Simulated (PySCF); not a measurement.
# CH5F3OSi2: core binding energies at several levels of theory, part 3 of 4

PySCF 2.14.0. Atoms count from 0. The steps go on from the part before.

### Step 6. X-ray photoelectron lines: HF, X2C

What the job is given:

```
{"job": {"kind": "xps", "xc": "HF"}, "charge": 0, "multiplicity": 1}
F     -2.156879     0.416320    -0.737424
C     -1.705837     0.025920     0.463343
F     -2.753993    -0.444168     1.153458
F     -1.270464     1.132111     1.096677
Si    -0.286571    -1.273136     0.312021
O      0.963985    -0.538716    -0.460877
Si     1.802051     0.881860    -0.704229
H      0.078317    -1.684263     1.694545
H     -0.790972    -2.419557    -0.485089
H      0.905850     1.894677    -1.331515
H      2.944281     0.580786    -1.609635
H      2.309540     1.400158     0.599485
```

Method: delta-SCF UKS HF, pcX-2 on the ionised atom, pcseg-1 elsewhere, spin-free X2C.

Log:

```text
ground state, core basis on atom 0 (F), 162 functions
  cycle   1  E = -993.01428895  |g| = 9.97e-01
  cycle   2  E = -993.16499025  |g| = 6.30e-01
  cycle   3  E = -993.23225268  |g| = 7.63e-02
  cycle   4  E = -993.23422270  |g| = 2.47e-02
  cycle   5  E = -993.23441987  |g| = 6.86e-03
  cycle   6  E = -993.23443446  |g| = 2.45e-03
  cycle   7  E = -993.23443653  |g| = 5.11e-04
  cycle   8  E = -993.23443665  |g| = 1.23e-04
  E(ground) = -993.23443665 Eh
hole in F 1s of atom 0
  cycle   1  E = -966.87273559  |g| = 2.56e+00
  cycle   2  E = -967.53349354  |g| = 1.17e+00
  cycle   3  E = -967.75613360  |g| = 9.36e-02
  cycle   4  E = -967.75837129  |g| = 2.87e-02
  cycle   5  E = -967.75869158  |g| = 1.25e-02
  cycle   6  E = -967.75879873  |g| = 3.92e-03
  cycle   7  E = -967.75881242  |g| = 1.31e-03
  cycle   8  E = -967.75881465  |g| = 5.81e-04
  cycle   9  E = -967.75881532  |g| = 2.37e-04
  E(ion) = -967.75881532 Eh   <S^2> = 0.7620   hole on atom = 1.000   binding energy = 693.227 eV
ground state, core basis on atom 1 (C), 162 functions
  cycle   1  E = -993.19542630  |g| = 7.01e-02
  cycle   2  E = -993.19593139  |g| = 3.95e-02
  cycle   3  E = -993.19616183  |g| = 4.05e-03
  cycle   4  E = -993.19616562  |g| = 6.64e-04
  cycle   5  E = -993.19616581  |g| = 3.28e-04
  E(ground) = -993.19616581 Eh
hole in C 1s of atom 1
  cycle   1  E = -981.70479189  |g| = 1.48e+00
  cycle   2  E = -981.99013778  |g| = 9.06e-01
  cycle   3  E = -982.22198375  |g| = 1.97e-01
  cycle   4  E = -982.23546391  |g| = 4.57e-02
  cycle   5  E = -982.23676559  |g| = 2.12e-02
  cycle   6  E = -982.23751362  |g| = 1.40e-02
  cycle   7  E = -982.23802353  |g| = 8.76e-03
  cycle   8  E = -982.23822854  |g| = 3.67e-03
  cycle   9  E = -982.23826479  |g| = 9.54e-04
  cycle  10  E = -982.23826635  |g| = 3.78e-04
  E(ion) = -982.23826635 Eh   <S^2> = 0.8090   hole on atom = 1.000   binding energy = 298.180 eV
ground state, core basis on atom 4 (Si), 173 functions
  cycle   1  E = -993.25579428  |g| = 7.75e-02
  cycle   2  E = -993.25614144  |g| = 1.00e-02
  cycle   3  E = -993.25615932  |g| = 2.95e-03
  cycle   4  E = -993.25616125  |g| = 7.50e-04
  cycle   5  E = -993.25616147  |g| = 2.79e-04
  E(ground) = -993.25616147 Eh
hole in Si 1s of atom 4
  cycle   1  E = -924.25618413  |g| = 4.32e+00
  cycle   2  E = -925.19817411  |g| = 9.93e-01
  cycle   3  E = -925.28817495  |g| = 1.03e-01
  cycle   4  E = -925.29073849  |g| = 4.50e-02
  cycle   5  E = -925.29148331  |g| = 8.07e-03
  cycle   6  E = -925.29153164  |g| = 3.17e-03
  cycle   7  E = -925.29154686  |g| = 1.62e-03
  cycle   8  E = -925.29155246  |g| = 8.33e-04
  cycle   9  E = -925.29155391  |g| = 3.78e-04
  E(ion) = -925.29155391 Eh   <S^2> = 0.7542   hole on atom = 1.000   binding energy = 1849.411 eV
hole in Si 2p of atom 4
  cycle   1  E = -988.97120430  |g| = 1.21e+00
  cycle   2  E = -989.25235553  |g| = 3.86e-01
  cycle   3  E = -989.27779486  |g| = 4.76e-02
  cycle   4  E = -989.27851924  |g| = 2.43e-02
  cycle   5  E = -989.27878265  |g| = 6.55e-03
  cycle   6  E = -989.27883320  |g| = 3.23e-03
  cycle   7  E = -989.27885184  |g| = 1.52e-03
  cycle   8  E = -989.27885615  |g| = 7.24e-04
  cycle   9  E = -989.27885705  |g| = 2.77e-04
  E(ion) = -989.27885705 Eh   <S^2> = 0.7567   hole on atom = 1.002   binding energy = 108.228 eV
  2p3/2 = 108.019 eV   2p1/2 = 108.614 eV
ground state, core basis on atom 5 (O), 162 functions
  cycle   1  E = -993.21827022  |g| = 4.05e-02
  cycle   2  E = -993.21845236  |g| = 1.12e-02
  cycle   3  E = -993.21846983  |g| = 6.22e-03
  cycle   4  E = -993.21847615  |g| = 5.28e-04
  cycle   5  E = -993.21847632  |g| = 1.66e-04
  E(ground) = -993.21847632 Eh
hole in O 1s of atom 5
  cycle   1  E = -972.63052103  |g| = 2.21e+00
  cycle   2  E = -973.16746306  |g| = 1.16e+00
  cycle   3  E = -973.45115987  |g| = 9.72e-02
  cycle   4  E = -973.45374758  |g| = 1.92e-02
  cycle   5  E = -973.45405905  |g| = 9.32e-03
  cycle   6  E = -973.45413896  |g| = 3.86e-03
  cycle   7  E = -973.45415026  |g| = 9.03e-04
  cycle   8  E = -973.45415104  |g| = 2.73e-04
  E(ion) = -973.45415104 Eh   <S^2> = 0.7674   hole on atom = 1.000   binding energy = 537.815 eV
ground state, core basis on atom 6 (Si), 173 functions
  cycle   1  E = -993.25331969  |g| = 8.93e-02
  cycle   2  E = -993.25377999  |g| = 3.79e-02
  cycle   3  E = -993.25400586  |g| = 1.16e-02
  cycle   4  E = -993.25403127  |g| = 8.55e-04
  cycle   5  E = -993.25403161  |g| = 2.78e-04
  E(ground) = -993.25403161 Eh
hole in Si 1s of atom 6
  cycle   1  E = -924.27464074  |g| = 4.31e+00
  cycle   2  E = -925.22139548  |g| = 9.85e-01
  cycle   3  E = -925.30636706  |g| = 8.59e-02
  cycle   4  E = -925.30796505  |g| = 3.41e-02
  cycle   5  E = -925.30839839  |g| = 7.18e-03
  cycle   6  E = -925.30843539  |g| = 2.74e-03
  cycle   7  E = -925.30844801  |g| = 1.46e-03
  cycle   8  E = -925.30845389  |g| = 5.62e-04
  cycle   9  E = -925.30845458  |g| = 2.65e-04
  E(ion) = -925.30845458 Eh   <S^2> = 0.7543   hole on atom = 1.000   binding energy = 1848.893 eV
hole in Si 2p of atom 6
  cycle   1  E = -988.99013642  |g| = 1.20e+00
  cycle   2  E = -989.27363807  |g| = 3.73e-01
  cycle   3  E = -989.29552875  |g| = 3.48e-02
  cycle   4  E = -989.29593586  |g| = 1.87e-02
  cycle   5  E = -989.29609519  |g| = 5.98e-03
  cycle   6  E = -989.29613591  |g| = 2.95e-03
  cycle   7  E = -989.29615283  |g| = 1.17e-03
  cycle   8  E = -989.29615577  |g| = 4.23e-04
  E(ion) = -989.29615577 Eh   <S^2> = 0.7562   hole on atom = 1.002   binding energy = 107.699 eV
  2p3/2 = 107.486 eV   2p1/2 = 108.080 eV
```

Run time: 49 s. Hardware: 1 thread of Arm Neoverse V1, shared host; peak memory 0.74 GiB.

Binding energies by hole, beside the orbital energy of the ground state; the difference holds orbital relaxation and, for a density functional, its self-interaction error:

| hole | stands for | environment | ΔSCF (eV; 2p as the shell's mean) | −ε (eV) | ⟨S²⟩ |
| --- | --- | --- | --- | --- | --- |
| F1s on F0 | F0, F2, F3 | fluorine of a CF3 group | 693.23 | 717.3 | 0.762 |
| C1s on C1 | C1 | CF3 carbon | 298.18 | 312.7 | 0.809 |
| Si1s on Si4 | Si4 | silicon bonded to C, O, 2 H | 1849.41 | 1877.6 | 0.754 |
| Si2p on Si4 | Si4 | silicon bonded to C, O, 2 H | 108.22 | 116.6 | 0.757 |
| O1s on O5 | O5 | oxygen bonded to 2 Si | 537.81 | 560.2 | 0.767 |
| Si1s on Si6 | Si6 | silicon bonded to O, 3 H | 1848.89 | 1877.0 | 0.754 |
| Si2p on Si6 | Si6 | silicon bonded to O, 3 H | 107.68 | 116.0 | 0.756 |

Each hole run stands for the others of its class of like atoms.

With the spin-orbit splitting: Si4 2p3/2 108.02, 2p1/2 108.61 eV; Si6 2p3/2 107.49, 2p1/2 108.08 eV. The table gives each 2p level as the mean over the whole 2p shell (two parts 2p3/2, one part 2p1/2), which differs a little from the single hole in the log.

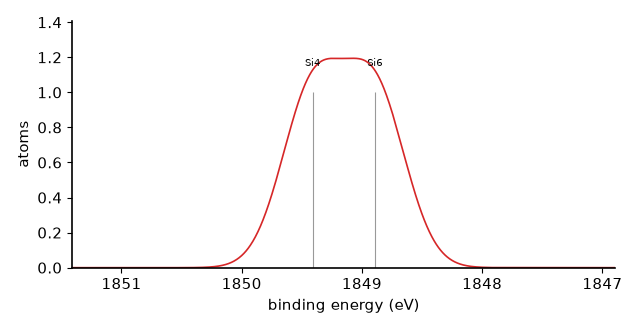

The Si1s photoelectron lines, weighted by the number of atoms. Lines are broadened to a width of 0.60 eV (Gaussian).

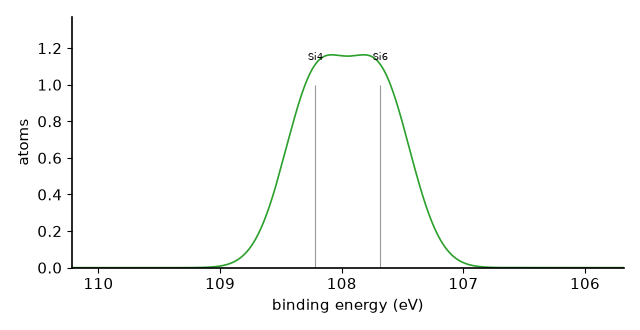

The Si2p photoelectron lines, weighted by the number of atoms. Lines are broadened to a width of 0.60 eV (Gaussian).

### Step 7. Core holes by ΔSCF: SCAN, X2C

The job, as its differences from that of step 6:

```diff
@@ -1,2 +1,2 @@
-{"job": {"kind": "xps", "xc": "HF"}, "charge": 0, "multiplicity": 1}
+{"job": {"kind": "xps", "basis": "pcX-1"}, "charge": 0, "multiplicity": 1}
 F     -2.156879     0.416320    -0.737424
```

With the program's defaults for keys left out, this is: delta-SCF UKS SCAN, pcX-1 on the ionised atom, pcseg-1 elsewhere, spin-free X2C.

Log:

```text
ground state, core basis on atom 0 (F), 141 functions
  cycle   1  E = -995.93669483  |g| = 1.05e+00
  cycle   2  E = -995.34872193  |g| = 2.09e+00
  cycle   3  E = -996.11452024  |g| = 1.90e-01
  cycle   4  E = -996.12012374  |g| = 1.08e-01
  cycle   5  E = -996.12205642  |g| = 1.63e-02
  cycle   6  E = -996.12211898  |g| = 4.41e-03
  cycle   7  E = -996.12212498  |g| = 1.97e-03
  cycle   8  E = -996.12212349  |g| = 7.10e-04
  cycle   9  E = -996.12212371  |g| = 1.12e-04
  E(ground) = -996.18223059 Eh
hole in F 1s of atom 0
  cycle   1  E = -969.73805416  |g| = 2.57e+00
  cycle   2  E = -968.90354120  |g| = 2.37e+00
  cycle   3  E = -970.31975057  |g| = 7.93e-01
  cycle   4  E = -970.54015921  |g| = 4.50e-01
  cycle   5  E = -970.60451200  |g| = 1.24e-01
  cycle   6  E = -970.60922186  |g| = 4.08e-02
  cycle   7  E = -970.60977104  |g| = 1.94e-02
  cycle   8  E = -970.60990461  |g| = 4.69e-03
  cycle   9  E = -970.60991297  |g| = 1.13e-03
  cycle  10  E = -970.60991204  |g| = 7.38e-04
  cycle  11  E = -970.60991368  |g| = 4.10e-04
  E(ion) = -970.67697180 Eh   <S^2> = 0.7568   hole on atom = 1.000   binding energy = 694.033 eV
ground state, core basis on atom 1 (C), 141 functions
  cycle   1  E = -996.12041338  |g| = 4.01e-02
  cycle   2  E = -996.12014529  |g| = 5.43e-02
  cycle   3  E = -996.12066518  |g| = 1.06e-02
  cycle   4  E = -996.12067940  |g| = 3.59e-03
  cycle   5  E = -996.12068376  |g| = 5.04e-04
  cycle   6  E = -996.12068272  |g| = 2.01e-04
  E(ground) = -996.17801842 Eh
hole in C 1s of atom 1
  cycle   1  E = -984.64251396  |g| = 1.50e+00
  cycle   2  E = -975.08764671  |g| = 3.75e+00
  cycle   3  E = -984.86321927  |g| = 8.54e-01
  cycle   4  E = -985.02461600  |g| = 6.63e-01
  cycle   5  E = -985.17861292  |g| = 1.04e-01
  cycle   6  E = -985.18037258  |g| = 8.23e-02
  cycle   7  E = -985.18270021  |g| = 1.86e-02
  cycle   8  E = -985.18282138  |g| = 6.55e-03
  cycle   9  E = -985.18283918  |g| = 3.96e-03
  cycle  10  E = -985.18284735  |g| = 1.54e-03
  cycle  11  E = -985.18284888  |g| = 4.58e-04
  E(ion) = -985.24352558 Eh   <S^2> = 0.7716   hole on atom = 1.000   binding energy = 297.543 eV
ground state, core basis on atom 4 (Si), 153 functions
  cycle   1  E = -996.22197975  |g| = 1.84e-01
  cycle   2  E = -996.22180945  |g| = 5.83e-02
  cycle   3  E = -996.22169011  |g| = 6.16e-02
  cycle   4  E = -996.22241446  |g| = 1.09e-02
  cycle   5  E = -996.22242786  |g| = 2.45e-03
  cycle   6  E = -996.22243179  |g| = 5.00e-04
  cycle   7  E = -996.22242991  |g| = 9.80e-05
  E(ground) = -996.23849299 Eh
hole in Si 1s of atom 4
  cycle   1  E = -927.24371169  |g| = 4.35e+00
  cycle   2  E = -926.79414056  |g| = 2.31e+00
  cycle   3  E = -927.72951616  |g| = 9.69e-01
  cycle   4  E = -928.25477072  |g| = 3.22e-01
  cycle   5  E = -928.27472015  |g| = 2.06e-01
  cycle   6  E = -928.28895005  |g| = 4.09e-02
  cycle   7  E = -928.28940883  |g| = 2.64e-02
  cycle   8  E = -928.28965526  |g| = 7.00e-03
  cycle   9  E = -928.28967683  |g| = 1.89e-03
  cycle  10  E = -928.28967954  |g| = 7.13e-04
  cycle  11  E = -928.28967934  |g| = 3.48e-04
  E(ion) = -928.31597386 Eh   <S^2> = 0.7522   hole on atom = 1.000   binding energy = 1848.266 eV
hole in Si 2p of atom 4
  cycle   1  E = -991.90133906  |g| = 1.23e+00
  cycle   2  E = -991.74880685  |g| = 1.11e+00
  cycle   3  E = -992.16257565  |g| = 3.42e-01
  cycle   4  E = -992.20671478  |g| = 1.47e-01
  cycle   5  E = -992.21299289  |g| = 5.40e-02
  cycle   6  E = -992.21420383  |g| = 2.16e-02
  cycle   7  E = -992.21436833  |g| = 4.91e-03
  cycle   8  E = -992.21437658  |g| = 1.81e-03
  cycle   9  E = -992.21437888  |g| = 3.44e-04
  E(ion) = -992.24346504 Eh   <S^2> = 0.7512   hole on atom = 1.003   binding energy = 108.710 eV
  2p3/2 = 108.458 eV   2p1/2 = 109.081 eV
ground state, core basis on atom 5 (O), 141 functions
  cycle   1  E = -996.12789442  |g| = 4.22e-02
  cycle   2  E = -996.12770899  |g| = 5.09e-02
  cycle   3  E = -996.12821426  |g| = 1.64e-02
  cycle   4  E = -996.12825584  |g| = 4.17e-03
  cycle   5  E = -996.12826321  |g| = 1.40e-03
  cycle   6  E = -996.12826067  |g| = 3.31e-04
  E(ground) = -996.18341960 Eh
hole in O 1s of atom 5
  cycle   1  E = -975.51333387  |g| = 2.23e+00
  cycle   2  E = -975.05018596  |g| = 2.17e+00
  cycle   3  E = -976.27749704  |g| = 4.15e-01
  cycle   4  E = -976.31556460  |g| = 2.28e-01
  cycle   5  E = -976.33184874  |g| = 7.02e-02
  cycle   6  E = -976.33337855  |g| = 1.50e-02
  cycle   7  E = -976.33347058  |g| = 4.89e-03
  cycle   8  E = -976.33347784  |g| = 1.84e-03
  cycle   9  E = -976.33347867  |g| = 8.28e-04
  cycle  10  E = -976.33347819  |g| = 1.81e-04
  E(ion) = -976.38973428 Eh   <S^2> = 0.7615   hole on atom = 1.000   binding energy = 538.614 eV
ground state, core basis on atom 6 (Si), 153 functions
  cycle   1  E = -996.22271558  |g| = 1.87e-01
  cycle   2  E = -996.22223546  |g| = 7.41e-02
  cycle   3  E = -996.22151997  |g| = 9.09e-02
  cycle   4  E = -996.22306451  |g| = 1.07e-02
  cycle   5  E = -996.22308333  |g| = 1.60e-03
  cycle   6  E = -996.22308172  |g| = 4.32e-04
  E(ground) = -996.23979910 Eh
hole in Si 1s of atom 6
  cycle   1  E = -927.25945873  |g| = 4.34e+00
  cycle   2  E = -926.24695960  |g| = 2.33e+00
  cycle   3  E = -925.57457137  |g| = 2.21e+00
  cycle   4  E = -928.16287293  |g| = 5.37e-01
  cycle   5  E = -928.20422518  |g| = 5.02e-01
  cycle   6  E = -928.29945253  |g| = 7.36e-02
  cycle   7  E = -928.30182035  |g| = 3.98e-02
  cycle   8  E = -928.30236276  |g| = 1.88e-02
  cycle   9  E = -928.30248271  |g| = 2.99e-03
  cycle  10  E = -928.30248315  |g| = 1.39e-03
  cycle  11  E = -928.30248516  |g| = 5.19e-04
  cycle  12  E = -928.30248438  |g| = 1.07e-04
  E(ion) = -928.32798283 Eh   <S^2> = 0.7521   hole on atom = 1.000   binding energy = 1847.975 eV
hole in Si 2p of atom 6
  cycle   1  E = -991.91705007  |g| = 1.22e+00
  cycle   2  E = -991.75625049  |g| = 1.06e+00
  cycle   3  E = -992.19327200  |g| = 2.40e-01
  cycle   4  E = -992.22427535  |g| = 8.93e-02
  cycle   5  E = -992.22539452  |g| = 6.97e-02
  cycle   6  E = -992.22726416  |g| = 9.16e-03
  cycle   7  E = -992.22729391  |g| = 4.37e-03
  cycle   8  E = -992.22729934  |g| = 2.00e-03
  cycle   9  E = -992.22730211  |g| = 5.01e-04
  cycle  10  E = -992.22730253  |g| = 1.28e-04
  E(ion) = -992.25519462 Eh   <S^2> = 0.7511   hole on atom = 1.003   binding energy = 108.427 eV
  2p3/2 = 108.161 eV   2p1/2 = 108.785 eV
```

It took 41 s on 1 thread of Arm Neoverse V1, shared host; peak memory 0.53 GiB.

Binding energies by hole, beside the orbital energy of the ground state; the difference holds orbital relaxation and, for a density functional, its self-interaction error:

| hole | stands for | environment | ΔSCF (eV; 2p as the shell's mean) | −ε (eV) | ⟨S²⟩ |
| --- | --- | --- | --- | --- | --- |
| F1s on F0 | F0, F2, F3 | fluorine of a CF3 group | 694.03 | 667.4 | 0.757 |
| C1s on C1 | C1 | CF3 carbon | 297.54 | 279.9 | 0.772 |
| Si1s on Si4 | Si4 | silicon bonded to C, O, 2 H | 1848.27 | 1794.8 | 0.752 |
| Si2p on Si4 | Si4 | silicon bonded to C, O, 2 H | 108.67 | 97.6 | 0.751 |
| O1s on O5 | O5 | oxygen bonded to 2 Si | 538.61 | 516.9 | 0.761 |
| Si1s on Si6 | Si6 | silicon bonded to O, 3 H | 1847.97 | 1794.4 | 0.752 |
| Si2p on Si6 | Si6 | silicon bonded to O, 3 H | 108.37 | 97.2 | 0.751 |

Each hole run stands for the others of its class of like atoms.

With the spin-orbit splitting: Si4 2p3/2 108.46, 2p1/2 109.08 eV; Si6 2p3/2 108.16, 2p1/2 108.78 eV. The table gives each 2p level as the mean over the whole 2p shell (two parts 2p3/2, one part 2p1/2), which differs a little from the single hole in the log.

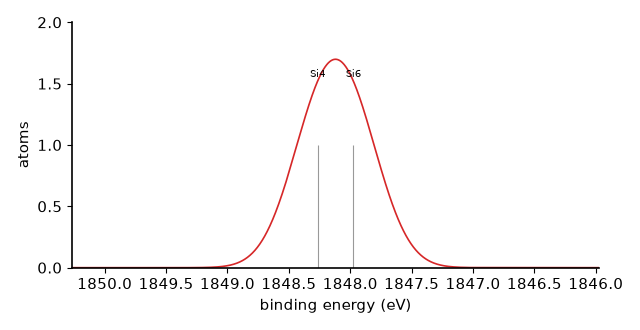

The Si1s photoelectron lines, weighted by the number of atoms. Lines are broadened to a width of 0.60 eV (Gaussian).

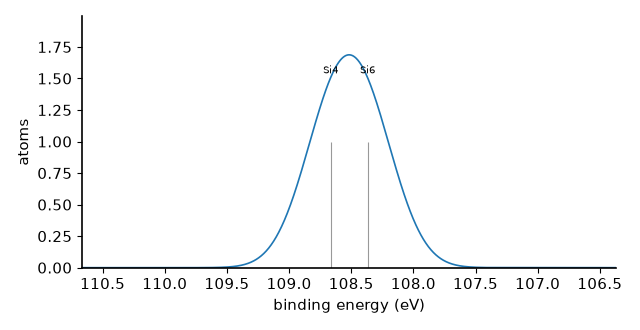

The Si2p photoelectron lines, weighted by the number of atoms. Lines are broadened to a width of 0.60 eV (Gaussian).

[end of part 3 of 4]
